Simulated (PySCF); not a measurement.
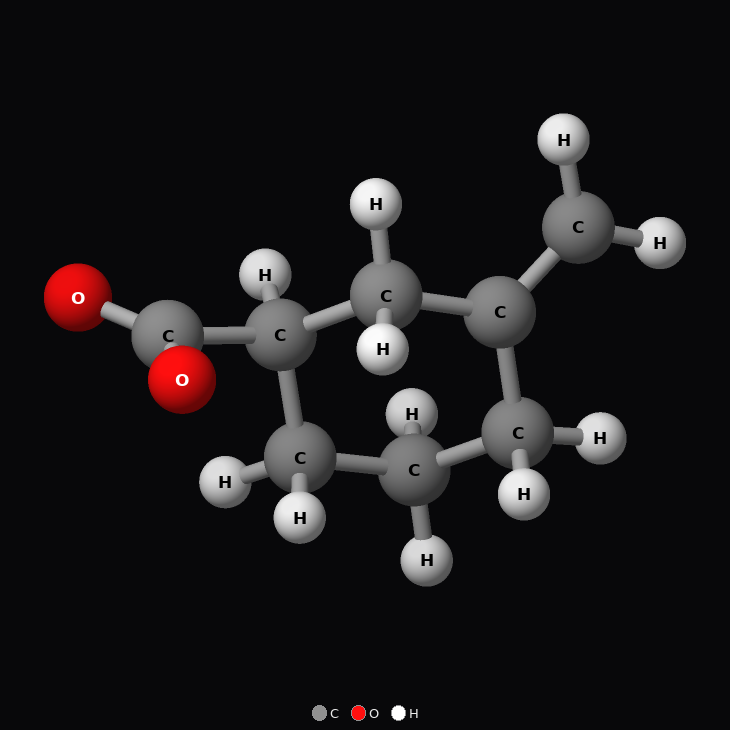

Ball-and-stick drawing of a structure.

State: charge −1, singlet. Computed geometry: PBE0-D3(BJ)/def2-SVP optimisation. No frequency run is at hand to confirm it as a minimum.

What does the picture show?

The species is C8H11O2(-). As SMILES it reads `C=C1CCC[C@@H](C(=O)[O-])C1`. Independent rings (smallest set): 1 of 6 members. Among its groups: alkene. This geometry has C1 symmetry. Coordination: 3 C trigonal planar; 5 C tetrahedral.

The parts below concern this one geometry. Atoms keep their numbers from picture to picture.

Quadrupole coupling

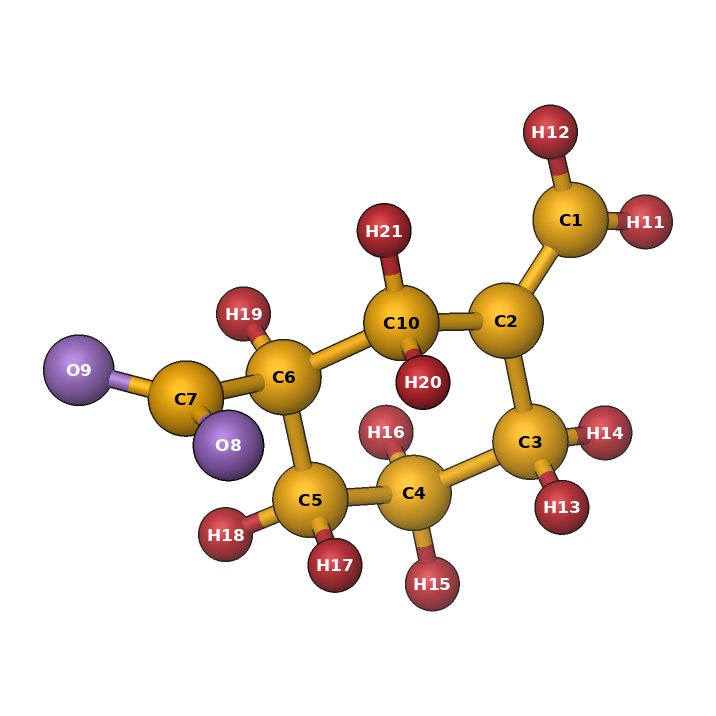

No frequency run is at hand to confirm it as a minimum. Electric field gradients from the ground-state density, PBE0/pcSseg-1 in cyclohexane (IEF-PCM) (PySCF 2.14.0), non-relativistic apart from any core potentials.

Give the largest field-gradient component, the quadrupole coupling constant and the asymmetry for 17O at O8 (Q = −25.6 mb), 17O at O9 (Q = −25.6 mb).

```tsv
atom	V_zz (a.u.)	e²qQ/h (MHz)	η
O8	−1.345	8.09	0.42
O9	−1.475	8.88	0.31
```

NMR shielding

The questions are on isotropic NMR shieldings of the C atoms. No frequency run is at hand to confirm it as a minimum. Method: GIAO PBE0/pcSseg-1 NMR shielding, non-relativistic, IEF-PCM cyclohexane (PySCF 2.14.0).

Which C atom is the most shielded (lowest chemical shift)?

C4 (151.7 ppm).

Which C atom is the least shielded (highest chemical shift)?

C7 (7.2 ppm).

How wide is the range of C shifts?

144.5 ppm.

Give the isotropic NMR shieldings of the C atoms atom by atom.

| atom | σ (ppm) |
| --- | --- |
| C1 | 77.6 |
| C2 | 17.2 |
| C3 | 144.8 |
| C4 | 151.7 |
| C5 | 150.6 |
| C6 | 129.5 |
| C7 | 7.2 |
| C10 | 141.3 |

Charges

The questions are on Hirshfeld charges. No frequency run is at hand to confirm it as a minimum. Properties computed with PBE0/pcSseg-1 in cyclohexane (IEF-PCM) (PySCF 2.14.0).

List the Hirshfeld charges.

| atom | value (e) |
| --- | --- |
| C1 | −0.15 |
| C2 | 0.01 |
| C3 | −0.07 |
| C4 | −0.07 |
| C5 | −0.08 |
| C6 | −0.06 |
| C7 | 0.11 |
| O8 | −0.43 |
| O9 | −0.46 |
| C10 | −0.09 |
| H11 | 0.02 |
| H12 | 0.03 |
| H13 | 0.03 |
| H14 | 0.03 |
| H15 | 0.03 |
| H16 | 0.03 |
| H17 | 0.02 |
| H18 | 0.03 |
| H19 | 0.01 |
| H20 | 0.02 |
| H21 | 0.03 |

Wall-clock times with 21 atoms in the input: PBE0/pcSseg-1 NMR shielding, 51 s; PBE0-D3(BJ)/def2-SVP geometry optimisation, 4.4 min. They ran on one thread (processor not recorded). This isn't a like-for-like benchmark.
